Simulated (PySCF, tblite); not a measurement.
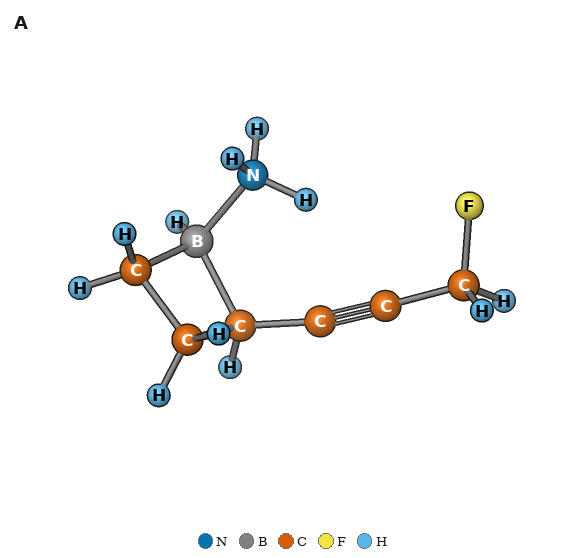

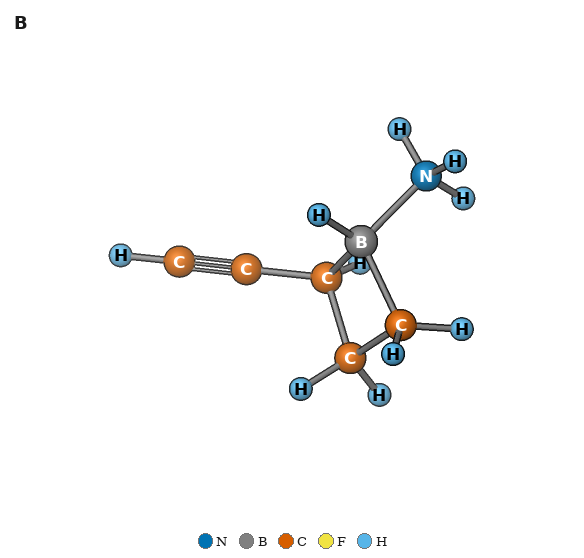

Two related species, optimised with GFN2-xTB; properties computed with PySCF 2.14.0. Both: charge 0, singlet.

### Identify both.

A is C6H11BFN ([NH3+][B@@H-]1CC[C@@H]1C#CCF), B is C5H10BN (C#C[C@@H]1CC[B@H-]1[NH3+]).

Compare them. With PBE0/pcSseg-1: dipole moment (D), HOMO–LUMO gap (eV), HOMO energy (Kohn–Sham orbital) (eV), shielding of N (ppm), Hirshfeld charge of N (e), IAO charge of N (e). With GFN2-xTB: mean N–B length (Å), mean N–H length (Å).

| quantity | A | B |
| --- | --- | --- |
| dipole moment (D) | 2.63 | 6.16 |
| HOMO–LUMO gap (eV) | 7.30 | 6.37 |
| HOMO energy (Kohn–Sham orbital) (eV) | −6.74 | −6.26 |
| shielding of N (ppm) | 218.2 | 208.8 |
| Hirshfeld charge of N (e) | −0.08 | −0.08 |
| IAO charge of N (e) | −0.43 | −0.42 |
| mean N–B length (Å) | 1.633 | 1.645 |
| mean N–H length (Å) | 1.019 | 1.015 |

Each is one conformer, and GFN2-xTB frequency runs at these geometries show minima.

The geometry is semi-empirical. Around B such bond lengths and angles can be off by a tenth of an ångström or more and by several degrees, and values that hang on the shape move with them.

Wall-clock times with 17 to 20 atoms in the input: PBE0/pcSseg-1 NMR shielding in PySCF (2 runs), 32 to 60 s each. They ran on one thread of Arm Neoverse V1. The times give a sense of scale. The hosts were shared with other jobs, which can slow a run.
